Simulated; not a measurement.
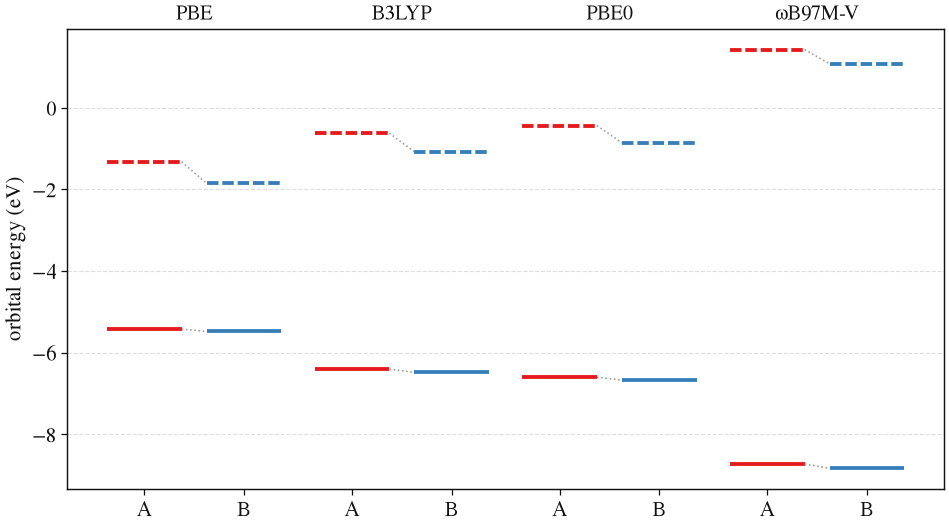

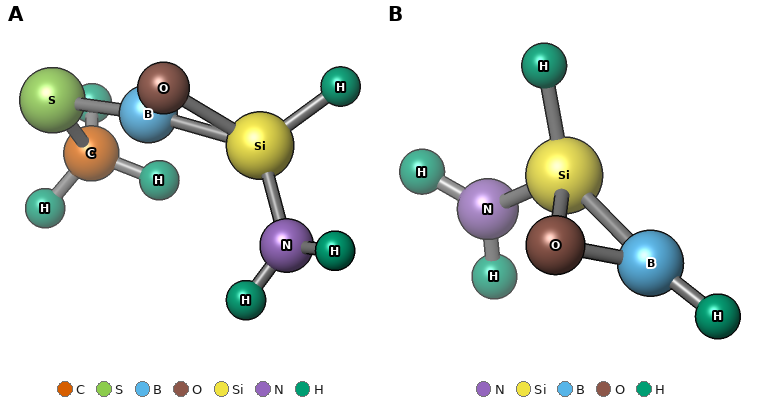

One change: A, CH₆BNOSSi (SMILES CSB1O[Si@H]1N), becomes B, BSiNH₄O (SMILES N[Si@@H]1BO1). CH₃S (bound through S) on B is replaced by H. HOMO (solid) and LUMO (dashed) computed in def2-TZVPP at PBE0-D4/def2-TZVP geometries, both minima by their frequencies, gas phase. Empty levels above zero depend strongly on the basis.

### What does the change do to HOMO and LUMO?

PBE: the HOMO falls by 0.06 eV, the LUMO falls by 0.52 eV, and the separation goes from 4.09 to 3.63 eV. B3LYP: the HOMO falls by 0.08 eV, the LUMO falls by 0.45 eV, and the separation goes from 5.78 to 5.41 eV. PBE0: the HOMO falls by 0.07 eV, the LUMO falls by 0.42 eV, and the separation goes from 6.16 to 5.81 eV. ωB97M-V: the HOMO falls by 0.11 eV, the LUMO falls by 0.34 eV, and the separation goes from 10.14 to 9.91 eV.

### Do the functionals agree on the effect?

They agree on the direction for both levels; the HOMO shift lies between −0.11 and −0.06 eV and the LUMO shift between −0.52 and −0.34 eV, while the separations themselves differ by up to 6.3 eV between functionals.

Note: one conformer of each flexible molecule.
